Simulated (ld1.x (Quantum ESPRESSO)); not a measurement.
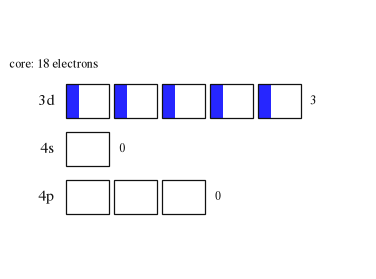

The valence shells of the reference configuration: a box for each of the 2l + 1 orbitals, shaded by the share of the shell that is filled, with the electron count at the right.

## V: pseudopotential generation (part 1 of 2)

System: vanadium (V, Z = 23), core [Ar], reference valence 3d3 4s0 4p0 (an ion of charge +2), valence charge 5.
Method: TM potential, LDA (PZ), scalar-relativistic, made with ld1.x (Quantum ESPRESSO) 7.5.

### Input
```
 &input
   title='V', zed=23., rel=1, dft='PZ', iswitch=3,
   config='[Ar] 3d3 4s0 4p0',
   nld=3, rlderiv=3.55, eminld=-4.0, emaxld=5.0, deld=0.02
 /
 &inputp
   pseudotype=2, tm=.true., lloc=0,
   nlcc=.true., rcore=1.45,
   file_pseudopw='V.UPF', file_wfcaegen='ae.wfc', file_wfcncgen='nc.wfc', file_beta='beta', file_chi='chi'
 /
3
4P  2  1   0.00   0.00  3.28  3.28  0.0
3D  3  2   3.00   0.00  1.60  1.60  0.0
4S  1  0   0.00   0.00  2.65  2.65  0.0
 &test
   configts(1)='3d3 4s0 4p0'
 /
```

### Input of the test run
```
 &input
   title='V', zed=23., rel=1, dft='PZ', iswitch=2,
   config='[Ar] 3d3 4s0 4p0'
 /
 &test
   file_pseudo='V.UPF', nconf=10,
   configts(1)='3d3 4s0 4p0',
   configts(2)='3d3 4s2 4p0',
   configts(3)='3d3 4s1 4p0',
   configts(4)='3d2 4s0 4p0',
   configts(5)='3d3 4s0 4p2',
   configts(6)='3d3 4s1.5 4p0',
   configts(7)='3d4 4s1 4p0',
   configts(8)='3d2 4s2 4p1',
   configts(9)='3d3 4s0 4p0', lsdts(9)=1,
   configts(10)='3d3 4s2 4p0', lsdts(10)=1
 /
```

Hardware: 1 CPU thread, shared host.

Command:
```bash
ld1.x < V.in > V.out
```

### The program's output
```
     Program LD1 v.7.5
     --------------------------- All-electron run ----------------------------

     V
     scalar relativistic calculation

     atomic number is 23.00
     dft =PZ   lsd =0 sic =0 latt =0  beta=0.20 tr2=1.0E-14
     Exchange-correlation= PZ
                           (   1   1   0   0   0   0   0)
     mesh =1181 r(mesh) = 100.93793 a.u. xmin = -7.00 dx = 0.01250
     1 Ry =  13.60569312 eV, c = 137.03599908

     n l     nl                  e(Ry)          e(Ha)          e(eV)
     1 0     1S 1( 2.00)      -394.5457      -197.2728     -5368.0675
     2 0     2S 1( 2.00)       -45.3915       -22.6957      -617.5828
     2 1     2P 1( 6.00)       -38.1727       -19.0864      -519.3663
     3 0     3S 1( 2.00)        -6.3539        -3.1769       -86.4489
     3 1     3P 1( 6.00)        -4.4519        -2.2259       -60.5710
     3 2     3D 1( 3.00)        -1.5865        -0.7932       -21.5848
     4 0     4S 1( 0.00)        -1.3149        -0.6575       -17.8906
     4 1     4P 1( 0.00)        -0.9510        -0.4755       -12.9390

     final scf error:  5.6E-15 reached in  30 iterations

     Etot =   -1892.463673 Ry,    -946.231837 Ha,  -25748.279986 eV

     Ekin =    1909.048836 Ry,     954.524418 Ha,   25973.932617 eV
     Encl =   -4483.034498 Ry,   -2241.517249 Ha,  -60994.791642 eV
     Eh   =     767.044038 Ry,     383.522019 Ha,   10436.165790 eV
     Exc  =     -85.522049 Ry,     -42.761024 Ha,   -1163.586751 eV

     normalization and overlap integrals

     s(1S/1S) =  1.000000  <r> =   0.0666  <r2> =    0.0060  r(max) =   0.0435
     s(2S/2S) =  1.000000  <r> =   0.3091  <r2> =    0.1129  r(max) =   0.2565
     s(2P/2P) =  1.000000  <r> =   0.2744  <r2> =    0.0928  r(max) =   0.2074
     s(3S/3S) =  1.000000  <r> =   0.9505  <r2> =    1.0431  r(max) =   0.8204
     s(3P/3P) =  1.000000  <r> =   1.0163  <r2> =    1.2174  r(max) =   0.8411
     s(3D/3D) =  1.000000  <r> =   1.3172  <r2> =    2.2225  r(max) =   0.8843
     s(4S/4S) =  1.000000  <r> =   2.7675  <r2> =    8.6625  r(max) =   2.4339
     s(4P/4P) =  1.000000  <r> =   3.2630  <r2> =   12.0993  r(max) =   2.8634

     ------------------------ End of All-electron run ------------------------

     --------------------- Generating NC pseudopotential ---------------------

      Generating local pot.: lloc=0, matching radius rcloc =   2.6500

      Computing core charge for nlcc:

       r > 1.46 : true rho core
       r < 1.46 : rho core = a sin(br)/r    a=   4.41  b=   1.81

      Integrated core pseudo-charge :   4.77

      Wfc   4P  rcut= 3.285  Using Troullier-Martins method

      Wfc   3D  rcut= 1.591  Using Troullier-Martins method

     ------------------- End of pseudopotential generation -------------------

     --------------------------- All-electron run ----------------------------

     V
     scalar relativistic calculation

     atomic number is 23.00
     dft =PZ   lsd =0 sic =0 latt =0  beta=0.20 tr2=1.0E-14
     Exchange-correlation= PZ
                           (   1   1   0   0   0   0   0)
     mesh =1181 r(mesh) = 100.93793 a.u. xmin = -7.00 dx = 0.01250
     1 Ry =  13.60569312 eV, c = 137.03599908

     n l     nl                  e(Ry)          e(Ha)          e(eV)
     1 0     1S 1( 2.00)      -394.5457      -197.2728     -5368.0675
     2 0     2S 1( 2.00)       -45.3915       -22.6957      -617.5828
     2 1     2P 1( 6.00)       -38.1727       -19.0864      -519.3663
     3 0     3S 1( 2.00)        -6.3539        -3.1769       -86.4489
     3 1     3P 1( 6.00)        -4.4519        -2.2259       -60.5710
     3 2     3D 1( 3.00)        -1.5865        -0.7932       -21.5848
     4 0     4S 1( 0.00)        -1.3149        -0.6575       -17.8906
     4 1     4P 1( 0.00)        -0.9510        -0.4755       -12.9390

     final scf error:  5.6E-15 reached in  30 iterations

     Etot =   -1892.463673 Ry,    -946.231837 Ha,  -25748.279986 eV

     Ekin =    1909.048836 Ry,     954.524418 Ha,   25973.932617 eV
     Encl =   -4483.034498 Ry,   -2241.517249 Ha,  -60994.791642 eV
     Eh   =     767.044038 Ry,     383.522019 Ha,   10436.165790 eV
     Exc  =     -85.522049 Ry,     -42.761024 Ha,   -1163.586751 eV

     normalization and overlap integrals

     s(1S/1S) =  1.000000  <r> =   0.0666  <r2> =    0.0060  r(max) =   0.0435
     s(2S/2S) =  1.000000  <r> =   0.3091  <r2> =    0.1129  r(max) =   0.2565
     s(2P/2P) =  1.000000  <r> =   0.2744  <r2> =    0.0928  r(max) =   0.2074
     s(3S/3S) =  1.000000  <r> =   0.9505  <r2> =    1.0431  r(max) =   0.8204
     s(3P/3P) =  1.000000  <r> =   1.0163  <r2> =    1.2174  r(max) =   0.8411
     s(3D/3D) =  1.000000  <r> =   1.3172  <r2> =    2.2225  r(max) =   0.8843
     s(4S/4S) =  1.000000  <r> =   2.7675  <r2> =    8.6625  r(max) =   2.4339
     s(4P/4P) =  1.000000  <r> =   3.2630  <r2> =   12.0993  r(max) =   2.8634

     ------------------------ End of All-electron run ------------------------

     Computing logarithmic derivative in   3.56361
     Computing logarithmic derivative in   3.56361
     Computing the partial wave expansion
       no projector for channel:   0
     R is outside the sphere for l=    1 j= 0.00
     R is outside the sphere for l=    2 j= 0.00

     ---------------------- Testing the pseudopotential ----------------------

     V
     scalar relativistic calculation

     atomic number is 23.00   valence charge is  5.00
     dft =PZ   lsd =0 sic =0 latt =0  beta=0.20 tr2=1.0E-14
     mesh =1181 r(mesh) = 100.93793 xmin = -7.00 dx = 0.01250

     n l     nl             e AE (Ry)        e PS (Ry)    De AE-PS (Ry)
     3 2     3D   1( 3.00)       -1.58646       -1.58646        0.00000
     1 0     4S   1( 0.00)       -1.31493       -1.31493        0.00000
     2 1     4P   1( 0.00)       -0.95100       -0.95100        0.00000

     eps = 4.8E-15  iter =  4

     Etot =   -1892.463673 Ry,    -946.231837 Ha,  -25748.279986 eV
     Etotps =   -15.594483 Ry,      -7.797242 Ha,    -212.173755 eV

     Ekin =      24.404236 Ry,      12.202118 Ha,     332.036544 eV
     Encl =      -8.951794 Ry,      -4.475897 Ha,    -121.795367 eV
     Ehrt =       6.211207 Ry,       3.105604 Ha,      84.507781 eV
     Ecxc =      -8.816989 Ry,      -4.408494 Ha,    -119.961246 eV
     (Ecc =      -4.903846 Ry,      -2.451923 Ha,     -66.720228 eV)
     Epseu=     -28.441143 Ry,     -14.220572 Ha,    -386.961467 eV

     ---------------------- End of pseudopotential test ----------------------
```

### Output of the test run (extracts)
```
     ---------------------- Testing the pseudopotential ----------------------

     V
     scalar relativistic calculation

     atomic number is 23.00   valence charge is  5.00
     dft =PZ   lsd =0 sic =0 latt =0  beta=0.20 tr2=1.0E-14
     mesh =1181 r(mesh) = 100.93793 xmin = -7.00 dx = 0.01250

     n l     nl             e AE (Ry)        e PS (Ry)    De AE-PS (Ry)
     3 2     3D   1( 3.00)       -1.58646       -1.58646        0.00000
     1 0     4S   1( 0.00)       -1.31493       -1.31493        0.00000
     2 1     4P   1( 0.00)       -0.95100       -0.95100        0.00000

     eps = 2.8E-15  iter =  5

     Etot =   -1892.463673 Ry,    -946.231837 Ha,  -25748.279986 eV
     Etotps =   -15.594483 Ry,      -7.797242 Ha,    -212.173754 eV

     Ekin =      24.404236 Ry,      12.202118 Ha,     332.036542 eV
     Encl =      -8.951794 Ry,      -4.475897 Ha,    -121.795367 eV
     Ehrt =       6.211207 Ry,       3.105604 Ha,      84.507780 eV
     Ecxc =      -8.816989 Ry,      -4.408494 Ha,    -119.961245 eV
     (Ecc =      -4.903846 Ry,      -2.451923 Ha,     -66.720228 eV)
     Epseu=     -28.441143 Ry,     -14.220571 Ha,    -386.961463 eV

     ---------------------- End of pseudopotential test ----------------------

     ---------------------- Testing the pseudopotential ----------------------

     V
     scalar relativistic calculation

     atomic number is 23.00   valence charge is  5.00
     dft =PZ   lsd =0 sic =0 latt =0  beta=0.20 tr2=1.0E-14
     mesh =1181 r(mesh) = 100.93793 xmin = -7.00 dx = 0.01250

     n l     nl             e AE (Ry)        e PS (Ry)    De AE-PS (Ry)
     3 2     3D   1( 3.00)       -0.39543       -0.40018        0.00475
     1 0     4S   1( 2.00)       -0.35668       -0.35582       -0.00086
     2 1     4P   1( 0.00)       -0.11246       -0.11248        0.00002

     eps = 3.8E-15  iter =  9

     Etot =   -1894.116398 Ry,    -947.058199 Ha,  -25770.766454 eV
     Etotps =   -17.245390 Ry,      -8.622695 Ha,    -234.635486 eV
     dEtot_ae =      -1.652725 Ry
     dEtot_ps =      -1.650907 Ry,   Delta E=      -0.001818 Ry

     Ekin =      23.403167 Ry,      11.701584 Ha,     318.416309 eV
     Encl =     -15.357508 Ry,      -7.678754 Ha,    -208.949543 eV
     Ehrt =      10.903315 Ry,       5.451657 Ha,     148.347156 eV
     Ecxc =      -9.516127 Ry,      -4.758064 Ha,    -129.473504 eV
     (Ecc =      -4.903846 Ry,      -2.451923 Ha,     -66.720228 eV)
     Epseu=     -26.678237 Ry,     -13.339118 Ha,    -362.975903 eV

     ---------------------- End of pseudopotential test ----------------------

     ---------------------- Testing the pseudopotential ----------------------

     V
     scalar relativistic calculation

     atomic number is 23.00   valence charge is  5.00
     dft =PZ   lsd =0 sic =0 latt =0  beta=0.20 tr2=1.0E-14
     mesh =1181 r(mesh) = 100.93793 xmin = -7.00 dx = 0.01250

     n l     nl             e AE (Ry)        e PS (Ry)    De AE-PS (Ry)
     3 2     3D   1( 3.00)       -0.94936       -0.95078        0.00142
     1 0     4S   1( 1.00)       -0.82069       -0.81950       -0.00119
     2 1     4P   1( 0.00)       -0.51586       -0.51535       -0.00051

     eps = 4.7E-16  iter =  7

     Etot =   -1893.532739 Ry,    -946.766369 Ha,  -25762.825365 eV
     Etotps =   -16.662742 Ry,      -8.331371 Ha,    -226.708156 eV
     dEtot_ae =      -1.069066 Ry
     dEtot_ps =      -1.068259 Ry,   Delta E=      -0.000807 Ry

     Ekin =      23.855609 Ry,      11.927805 Ha,     324.572101 eV
     Encl =     -12.373802 Ry,      -6.186901 Ha,    -168.354154 eV
     Ehrt =       8.459043 Ry,       4.229521 Ha,     115.091138 eV
     Ecxc =      -9.173146 Ry,      -4.586573 Ha,    -124.807003 eV
     (Ecc =      -4.903846 Ry,      -2.451923 Ha,     -66.720228 eV)
     Epseu=     -27.430447 Ry,     -13.715223 Ha,    -373.210239 eV

     ---------------------- End of pseudopotential test ----------------------

     ---------------------- Testing the pseudopotential ----------------------

     V
     scalar relativistic calculation

     atomic number is 23.00   valence charge is  5.00
     dft =PZ   lsd =0 sic =0 latt =0  beta=0.20 tr2=1.0E-14
     mesh =1181 r(mesh) = 100.93793 xmin = -7.00 dx = 0.01250

     n l     nl             e AE (Ry)        e PS (Ry)    De AE-PS (Ry)
     3 2     3D   1( 2.00)       -2.73507       -2.81884        0.08377  !
     1 0     4S   1( 0.00)       -2.03454       -2.04793        0.01338  !
     2 1     4P   1( 0.00)       -1.59207       -1.59388        0.00182

     eps = 2.8E-17  iter =  7

     Etot =   -1890.320566 Ry,    -945.160283 Ha,  -25719.121524 eV
     Etotps =   -13.411433 Ry,      -6.705717 Ha,    -182.471845 eV
     dEtot_ae =       2.143107 Ry
     dEtot_ps =       2.183050 Ry,   Delta E=      -0.039943 Ry

     Ekin =      18.169807 Ry,       9.084903 Ha,     247.212812 eV
     Encl =      -5.745993 Ry,      -2.872997 Ha,     -78.178222 eV
     Ehrt =       3.017675 Ry,       1.508837 Ha,      41.057554 eV
     Ecxc =      -7.641228 Ry,      -3.820614 Ha,    -103.964204 eV
     (Ecc =      -4.903846 Ry,      -2.451923 Ha,     -66.720228 eV)
     Epseu=     -21.211693 Ry,     -10.605846 Ha,    -288.599785 eV

     ---------------------- End of pseudopotential test ----------------------

     ---------------------- Testing the pseudopotential ----------------------

     V
     scalar relativistic calculation

     atomic number is 23.00   valence charge is  5.00
     dft =PZ   lsd =0 sic =0 latt =0  beta=0.20 tr2=1.0E-14
     mesh =1181 r(mesh) = 100.93793 xmin = -7.00 dx = 0.01250

     n l     nl             e AE (Ry)        e PS (Ry)    De AE-PS (Ry)
     3 2     3D   1( 3.00)       -0.58043       -0.58799        0.00757  !
     1 0     4S   1( 0.00)       -0.47070       -0.47030       -0.00041
     2 1     4P   1( 2.00)       -0.20038       -0.20031       -0.00007

     eps = 2.7E-15  iter =  8

     Etot =   -1893.601921 Ry,    -946.800960 Ha,  -25763.766630 eV
     Etotps =   -16.732170 Ry,      -8.366085 Ha,    -227.652764 eV
     dEtot_ae =      -1.138247 Ry
     dEtot_ps =      -1.137686 Ry,   Delta E=      -0.000561 Ry

     Ekin =      24.219531 Ry,      12.109766 Ha,     329.523512 eV
     Encl =     -14.282143 Ry,      -7.141071 Ha,    -194.318451 eV
     Ehrt =      10.100846 Ry,       5.050423 Ha,     137.429015 eV
     Ecxc =      -9.353655 Ry,      -4.676827 Ha,    -127.262957 eV
     (Ecc =      -4.903846 Ry,      -2.451923 Ha,     -66.720228 eV)
     Epseu=     -27.416750 Ry,     -13.708375 Ha,    -373.023883 eV

     ---------------------- End of pseudopotential test ----------------------
```

(Continued in part 2.) Outcome of the run: generated.

The run behind this took 1.4 s on one thread (processor not recorded).
